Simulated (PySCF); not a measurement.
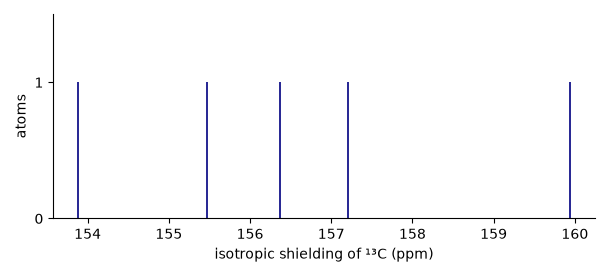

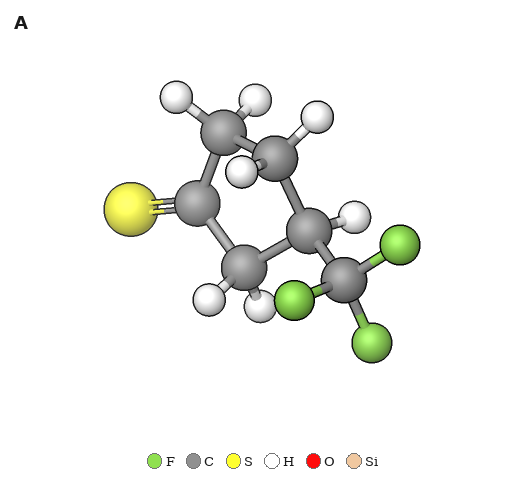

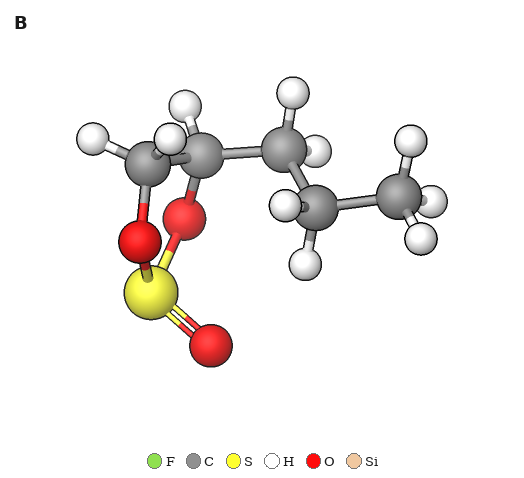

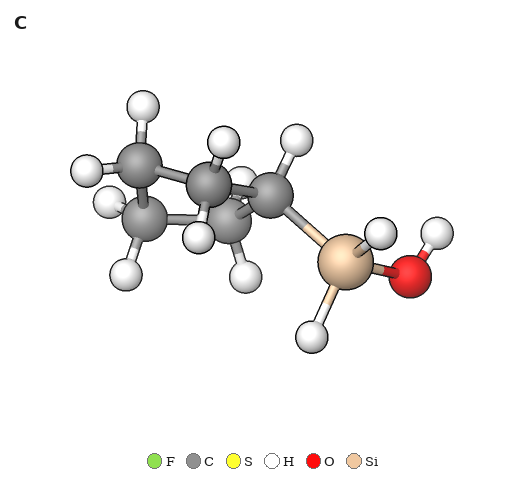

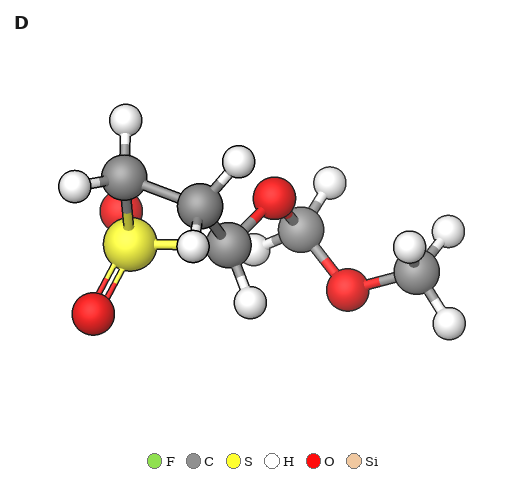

The sticks are computed shieldings of one of the molecules, for one fixed geometry (PBE0-D3(BJ)/def2-SVP) with near-equal lines merged to their mean. Low shielding means a high chemical shift. Method: GIAO PBE0/pcSseg-1 NMR shielding, non-relativistic, IEF-PCM acetone (PySCF 2.14.0).

> Match the spectrum to a structure.

C, `O[SiH2]C1CCCC1`. Its 5 C atoms give lines at 153.9, 155.5, 156.4, 157.2, 159.9 ppm.

Time and hardware: 4 timed runs behind this (PBE0/pcSseg-1 NMR shielding; inputs of 17 to 20 atoms) took 48 to 72 s of wall time each, on one thread (processor not recorded).
